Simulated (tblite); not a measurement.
# GFN2-xTB run of SiN2H6 (SMILES N[SiH2]N)

What is the energy change on altering one bond length of SiN2H6 at GFN2-xTB? 

The results are computed with tblite 0.8.0.

15 further runs of the same task are left out: 15 set aside as unsound or not needed.

**1. Starting point**

SiN2H6 has 9 atoms, charge 0, and is taken as a singlet. As SMILES, `N[SiH2]N`. Geometry: relaxed at GFN2-xTB. This is one conformer, not always the lowest.

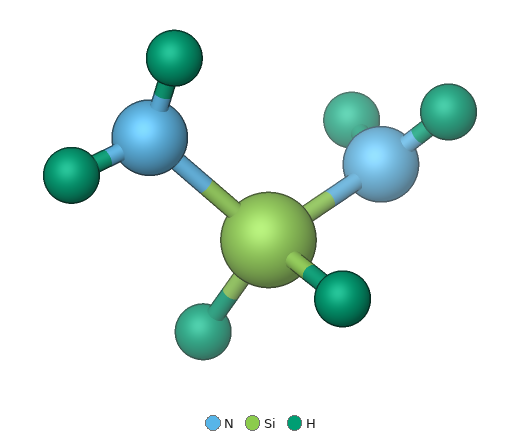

The structure, seen from a chosen angle (nitrogen blue, silicon green, hydrogen teal).

**2. Energy and gradient at GFN2-xTB**

The input, job.py:

```python
# GFN2-xTB energy and gradient with ASE
import json
import numpy as np
from ase import Atoms
from ase.units import Bohr
from tblite.ase import TBLite
from ase.units import kJ, mol as mol_
from ase.units import Debye

molecule = Atoms(["N", "Si", "N", "H", "H", "H", "H", "H", "H"], positions=Bohr * np.array([
    [-1.553185, 0.242036, -2.205896],
    [0.741207, 0.891422, 0.038343],
    [0.573230, -1.116696, 2.592818],
    [-1.672049, -1.522911, -2.914430],
    [-1.824644, 1.499139, -3.607960],
    [0.136344, 3.431327, 0.927478],
    [3.354944, 0.623874, -0.853514],
    [1.299659, -2.868548, 2.448424],
    [-1.055507, -1.179605, 3.574719],
]))
start = molecule.get_positions()

molecule.calc = TBLite(
    method="GFN2-xTB",
    charge=0,
    accuracy=0.1,
    spin_polarization=1.0,
    verbosity=0,
)
print(f"E: {molecule.get_potential_energy() / (kJ / mol_):.6f} kJ/mol")
print(f"Dipole: {np.linalg.norm(molecule.get_dipole_moment()) / Debye:.4f} D")
print("Charges:", np.round(molecule.get_charges(), 4))
print("Forces (eV/angstrom):")
for a, F in zip(molecule, molecule.get_forces()):
    print(f"{a.symbol:<2} {F[0]:11.6f} {F[1]:11.6f} {F[2]:11.6f}")
json.dump(dict(energy=molecule.get_potential_energy(), forces=molecule.get_forces().tolist(), dipole=molecule.get_dipole_moment().tolist(), charges=molecule.get_charges().tolist(),
               symbols=molecule.get_chemical_symbols(), start=start.tolist(), final=molecule.positions.tolist()), open("results.json", "w"))
```

Run with:

```sh
$ python job.py
```

The program printed:

```text
E: -27981.714991 kJ/mol
Dipole: 1.7825 D
Charges: [-0.4155  0.4834 -0.4234  0.1413  0.1395 -0.1025 -0.107   0.1408  0.1434]
Forces (eV/angstrom):
N     0.009170   -0.002276    0.003235
Si    0.001596    0.004925   -0.011462
N    -0.005434   -0.000493    0.015588
H    -0.002189   -0.000327    0.002560
H    -0.005905    0.005358   -0.008465
H    -0.000123   -0.000793    0.000244
H    -0.000487   -0.000732    0.000942
H    -0.001672    0.000521   -0.002078
H     0.005044   -0.006182   -0.000564
```

Run time: 0.33 s. Hardware: 1 thread of Intel Xeon at 2.70GHz, shared host.

**3. The distorted shape**

The input, calc.py:

```python
# GFN2-xTB energy and gradient
import json
import numpy as np
from tblite.interface import Calculator
from tblite.interface import symbols_to_numbers

geometry = """
N     -0.812478     0.268138    -1.111084
Si     0.401662     0.611778     0.076516
N      0.312772    -0.450872     1.428286
H     -0.884810    -0.805890    -1.542250
H     -0.956128     0.933368    -1.853024
H      0.081582     1.955838     0.547026
H      1.784792     0.470198    -0.395434
H      0.697182    -1.377912     1.351876
H     -0.549118    -0.484162     1.947886
"""
lines = [l.split() for l in geometry.strip().splitlines()]
symbols = [l[0] for l in lines]
numbers = np.array(symbols_to_numbers(symbols))
positions = np.array([l[1:4] for l in lines], float) / 0.529177210903

xtb = Calculator("GFN2-xTB", numbers, positions, charge=0, uhf=0)
xtb.set("verbosity", 0)
xtb.set("accuracy", 0.1)
xtb.add("spin-polarization", 1.0)
res = xtb.singlepoint()

print(f"total energy: {res.get('energy') * 27.211386:.8f} eV")
eps = np.atleast_2d(res.get("orbital-energies")) * 27.211386
occ = np.atleast_2d(res.get("orbital-occupations"))
filled = occ.sum(axis=0) if eps.shape[0] == 1 else occ[0]
homo = np.nonzero(filled > 0.5)[0].max()
print(f"HOMO {eps[0, homo]:.4f} eV")
if homo + 1 < eps.shape[1]:
    print(f"LUMO {eps[0, homo + 1]:.4f} eV, gap {eps[0, homo + 1] - eps[0, homo]:.4f} eV")
mu = res.get("dipole") * 2.541746
print(f"|mu|: {np.linalg.norm(mu):.4f} D, components " + " ".join(f"{c:.4f}" for c in mu))
q = res.get("charges")
g = res.get("gradient")
print("atom     charge      dE/dx        dE/dy        dE/dz   (Eh/bohr)")
for i, s in enumerate(symbols):
    print(f"{s:<2}{i + 1:<3} {q[i]:9.4f} {g[i, 0]:12.7f} {g[i, 1]:12.7f} {g[i, 2]:12.7f}")
print(f"gradient norm {np.linalg.norm(g):.6f} Eh/bohr")
out = {k: np.asarray(res.get(k)).tolist() for k in ("energy", "gradient", "charges", "dipole", "orbital-energies", "orbital-occupations")}
out.update(symbols=symbols, positions=(positions * 0.529177210903).tolist())
json.dump(out, open("results.json", "w"))
```

Run with:

```sh
$ python calc.py
```

The program printed:

```text
total energy: -289.67256988 eV
HOMO -10.1498 eV
LUMO -3.8700 eV, gap 6.2798 eV
|mu|: 1.7126 D, components -0.5064 -1.1364 -1.1769
atom     charge      dE/dx        dE/dy        dE/dz   (Eh/bohr)
N 1     -0.3911    0.0053513    0.0623222    0.0220343
Si2      0.4799   -0.0000252    0.0026543    0.0017179
N 3     -0.4237    0.0000268   -0.0002151   -0.0005730
H 4      0.1207   -0.0056105   -0.0677844   -0.0251162
H 5      0.1411    0.0001574    0.0033360    0.0019422
H 6     -0.1007    0.0002901   -0.0000940    0.0001006
H 7     -0.1081   -0.0001561   -0.0002411   -0.0002586
H 8      0.1397    0.0000771   -0.0001468    0.0000989
H 9      0.1423   -0.0001109    0.0001689    0.0000538
gradient norm 0.098391 Eh/bohr
```

Wall time 0.25 s (1 thread of Intel Xeon at 2.70GHz, shared host).

**4. Results**

Level: GFN2-xTB.

```
                                                         quantity         value
                                        first shape: total energy  -10.65767 Eh
                                       first shape: dipole moment        1.78 D
                            first shape: largest force on an atom    0.017 eV/Å
                                    distorted shape: total energy  -10.64527 Eh
                                   distorted shape: dipole moment        1.71 D
                                     distorted shape: HOMO energy     -10.15 eV
                                     distorted shape: LUMO energy      -3.87 eV
                                   distorted shape: HOMO–LUMO gap       6.28 eV
                        distorted shape: largest force on an atom    3.728 eV/Å
energy change with the N1–H4 bond stretched from 1.008 to 1.160 Å      0.337 eV
```

In words: With the N1–H4 bond stretched from 1.008 to 1.160 Å the energy rises by 0.34 eV (32.6 kJ/mol). Mulliken charges (first shape) run from -0.42 on N3 to +0.48 on Si2.
